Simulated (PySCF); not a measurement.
## Atomic calculation, with input and output: Cu

- system: Cu, configuration 1s2 2s2 2p6 3s2 3p6 3d10 4s1, multiplicity 2.
- method: unrestricted PBE0, aug-cc-pwCVTZ-DK, spin-free X2C-1e, Gaussian nucleus (PySCF)

### Input
```python
from pyscf import gto, scf, dft, mp, cc
import basis_set_exchange as bse
mol = gto.M(atom="Cu 0 0 0", charge=0, spin=1, symmetry="D2h",
            basis=gto.basis.parse(bse.get_basis("aug-cc-pwCVTZ-DK", elements=["Cu"], fmt="nwchem")),
            nucmod="G")
mf = dft.UKS(mol, xc="PBE0").sfx2c1e()
mf.irrep_nelec = {'Ag': (6, 5), 'B1g': (1, 1), 'B2g': (1, 1), 'B3g': (1, 1), 'B1u': (2, 2), 'B2u': (2, 2), 'B3u': (2, 2)}
mf.kernel()
```

The script is an equivalent of what the driver set up; the driver started from orbitals of its own, so the log can be shorter than this script's would be, and it computed the properties (radii, ⟨L²⟩, response) afterwards. It held the occupations shell by shell, which the script's counts by irreducible representation don't always enforce.

Hardware: 1 CPU thread, shared host.

### Log (extracts)
```
damping factor = 0
level_shift factor = 0
DIIS = <class 'pyscf.scf.diis.CDIIS'>
diis_start_cycle = 1
diis_space = 10
diis_damp = 0
SCF conv_tol = 1e-09
SCF conv_tol_grad = None
number electrons alpha = 15  beta = 14
XC functionals = PBE0
    C. Adamo and V. Barone.,  J. Chem. Phys. 110, 6158 (1999)
    M. Ernzerhof and G. E. Scuseria.,  J. Chem. Phys. 110, 5029 (1999)
cycle= 1 E= -1654.51539932783  delta_E= -0.00502  |g|= 0.324  |ddm|= 0.283
cycle= 2 E= -1654.43238649007  delta_E= 0.083  |g|= 0.88  |ddm|= 0.311
cycle= 3 E= -1654.53194656209  delta_E= -0.0996  |g|= 0.0761  |ddm|= 0.206
cycle= 4 E= -1654.53297341321  delta_E= -0.00103  |g|= 0.00513  |ddm|= 0.0237
cycle= 5 E= -1654.53297715026  delta_E= -3.74e-06  |g|= 0.00087  |ddm|= 0.00251
cycle= 6 E= -1654.53297727822  delta_E= -1.28e-07  |g|= 6.93e-05  |ddm|= 0.000515
cycle= 7 E= -1654.53297727968  delta_E= -1.46e-09  |g|= 5.42e-06  |ddm|= 5.88e-05
cycle= 8 E= -1654.53297727969  delta_E= -1.36e-11  |g|= 3.74e-07  |ddm|= 9.98e-06
converged SCF energy = -1654.53297727969  <S^2> = 0.75223379  2S+1 = 2.0022325
```

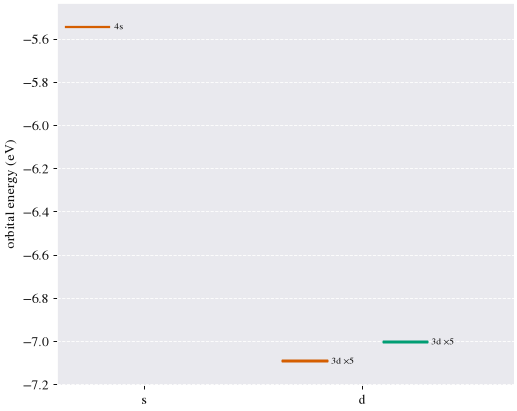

Fig. 1: Orbital energies of the mean field, from the top down to −7.09 eV, by angular momentum, α spin at the left of each column and β at the right; ×n counts the orbitals under one label. The highest filled orbital is 4s α at −5.55 eV, the lowest empty one s β at −2.81 eV.

### Results in brief

| quantity | value |
| --- | --- |
| outcome | converged |
| total energy | −1654.5330 hartree |
| ⟨S²⟩ | 0.752 |
| SCF iterations | 8 |
| CPU time | 3.2 s (integrals apart) |
